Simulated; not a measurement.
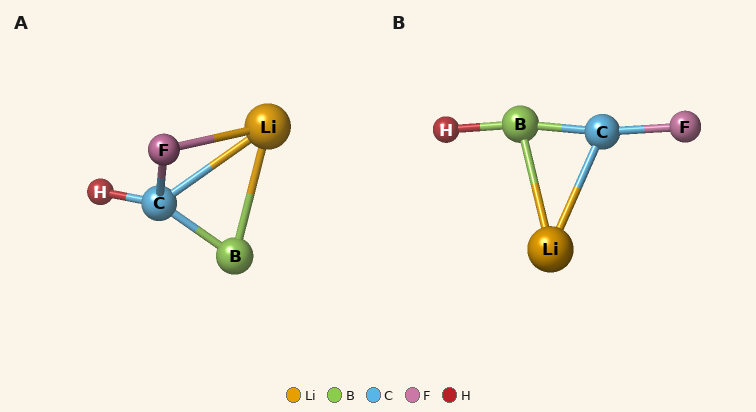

2 stationary structures of one formula. Geometries: PBE0-D4/def2-TZVP. Electronic energies: RHF-CCSD(T) (frozen core)/def2-TZVPP, without zero-point energy. No frequency run is at hand to confirm each as a minimum.

Question: Which is lowest in energy, and by how much?

Answer: B is lowest (Cs); A lies 20.1 kcal/mol above it (C1).

Give E(B) − E(A) in kcal/mol at these levels too: PBE0-D4/def2-TZVPP; PBE0-D4/def2-TZVP; RHF-CCSD(T) (frozen core)/def2-TZVPP; B3LYP-D4/def2-TZVPP; ωB97M-V/def2-TZVPP; r2SCAN-D4/def2-TZVPP; PBE-D4/def2-TZVPP.

```
                               level  E(B) − E(A) (kcal/mol)
                  PBE0-D4/def2-TZVPP                   −23.4
                   PBE0-D4/def2-TZVP                   −23.4
RHF-CCSD(T) (frozen core)/def2-TZVPP                   −20.1
                 B3LYP-D4/def2-TZVPP                   −21.5
                  ωB97M-V/def2-TZVPP                   −20.2
                r2SCAN-D4/def2-TZVPP                   −23.5
                   PBE-D4/def2-TZVPP                   −24.8
```

Run times: 14 timed runs behind this (inputs of 5 atoms) took 1 to 33 s of wall time each (median 1.9 s), on 2 threads of Intel Xeon Platinum 8259CL. Of these: PBE-D4/def2-TZVPP (2 runs), 1 to 1.2 s each; PBE0-D4/def2-TZVP relaxation, 33 s. This isn't a like-for-like benchmark. The hosts were shared, so the times are rough. The program was a development build.
